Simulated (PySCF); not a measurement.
## Electronic structure of C4H11FOSi in real space

The calculation's input:

```
{"job": {"kind": "nmr", "xc": "PBE0", "basis": "pcSseg-1"}, "charge": 0, "multiplicity": 1}
C     -1.944488     0.674221     1.206058
C     -1.098570    -0.357316     0.467334
C     -1.669082    -0.671240    -0.910912
O      0.208867     0.163190     0.346525
Si     1.630199    -0.536908     0.087509
C      2.861759     0.883091    -0.025548
F      1.609395    -1.334114    -1.324891
H     -2.955583     0.301909     1.345591
H     -1.507247     0.886247     2.178204
H     -1.979491     1.597305     0.633362
H     -1.052816    -1.282885     1.057835
H     -2.672154    -1.078853    -0.817364
H     -1.036839    -1.394374    -1.418368
H     -1.707090     0.236717    -1.507919
H      1.939983    -1.602211     1.032465
H      3.877847     0.506982     0.030246
H      2.760348     1.417782    -0.965621
H      2.726204     1.596774     0.779558
```

Run with:

```sh
OMP_NUM_THREADS=1 python probes_run.py task.json out
```

Geometry: GFN2-xTB.

Level of theory: PBE0/pcSseg-1, SCF density, gas phase, non-relativistic (PySCF 2.14.0).

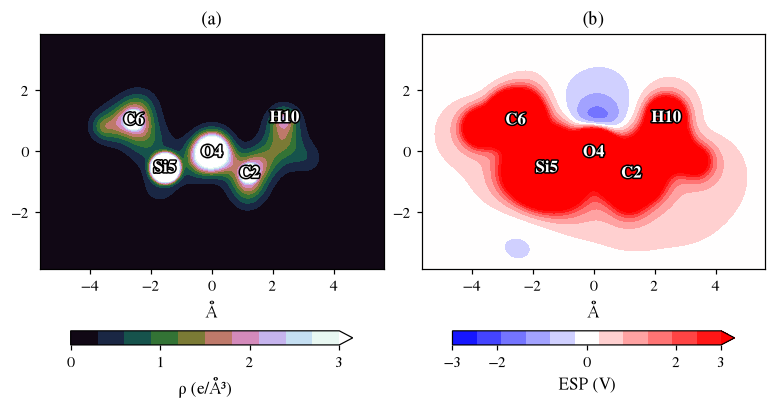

Figure 1. (a) total electron density; (b) electrostatic potential on the plane of atoms O4, Si5 and C6.

Interpret the plot.

The plane passes through C, O, Si and H nuclei.
C–O (1.41 Å): the density is about 2 e/Å³ at the midpoint, with its minimum of 1.7 e/Å³ about 0.5 Å from C.
Si–O (1.61 Å): the density is about 1.2 e/Å³ at the midpoint.
C–Si (1.88 Å): ρ is about 0.97 e/Å³ halfway.
In this plane, outside the dense part of the molecule, the potential is most negative (−1.6 V) near O4.

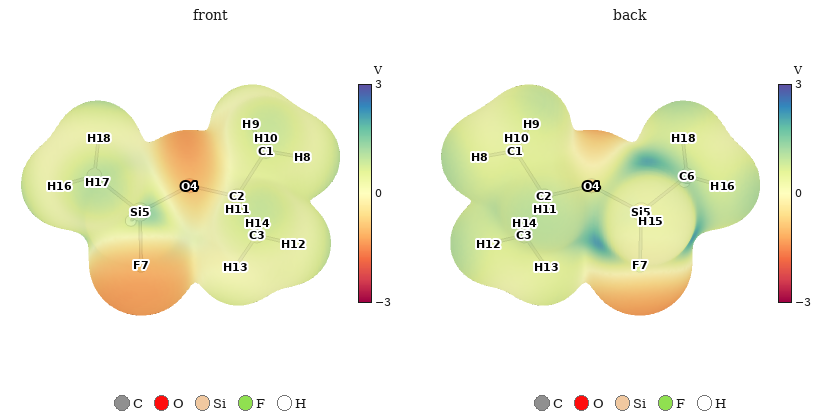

Figure 2. The electrostatic potential painted on the density surface at 0.004 e/bohr³, seen from the front and from behind; the colour scale runs from red (negative) to blue (positive).

Describe the electrostatic potential map.

The most negative region (about −1.3 V) lies over O4 and F7, the most positive (about +2.0 V) over Si5.

The PBE0/pcSseg-1 NMR shielding run behind this (18 atoms in its input) took 33 s of wall time on one thread of Intel Xeon Platinum 8581C, with a peak memory of 0.82 GiB. The host was shared with other jobs, which can slow a run.
